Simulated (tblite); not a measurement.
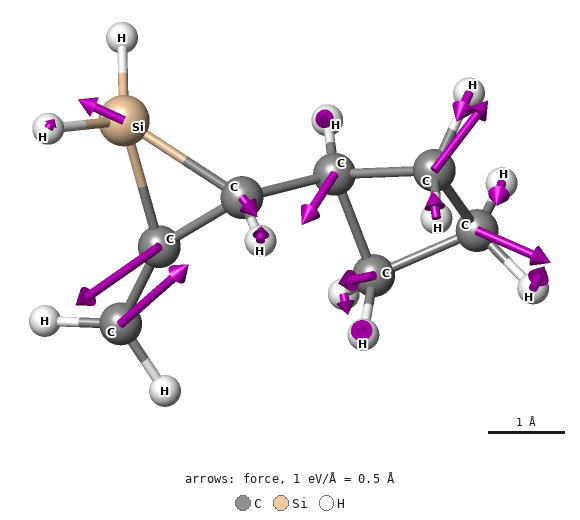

Starting geometry of C$_{7}$H$_{12}$Si with the computed forces as purple arrows. Style: ball-and-stick. Shown from a free direction.

Computed with GFN2-xTB geometry optimisation, gas phase (tblite). 

Question: Is this structure relaxed? If not, where do the atoms go?

Answer: It isn't relaxed: the largest force vector, on a C atom, is 3.23 eV/Å. The final displacements have little in common with the starting forces (cosine between the two patterns 0.14). The atom that moves furthest after the best rigid fit is an H atom (0.83 Å). Largest moves by element: H 0.83 Å, C 0.38 Å, Si 0.27 Å. Among the contacts that change: C–Si 1.857 → 1.909 Å, C–C 1.361 → 1.314 Å, C–C 1.490 → 1.535 Å, C–H 1.118 → 1.088 Å. Bond angles that change, for instance: C–C–C 152.5° → 136.9°, C–C–Si 141.0° → 154.4°, C–C–C 107.0° → 116.5°. Among other motions, torsion angles change about C–C by about 25°, C–C by about 25°, C–C by about 20°. Over 108 geometry steps the energy falls by 93.4 kJ/mol. Cost: 0.86 s on 1 thread of Arm Neoverse V1, on a shared host.
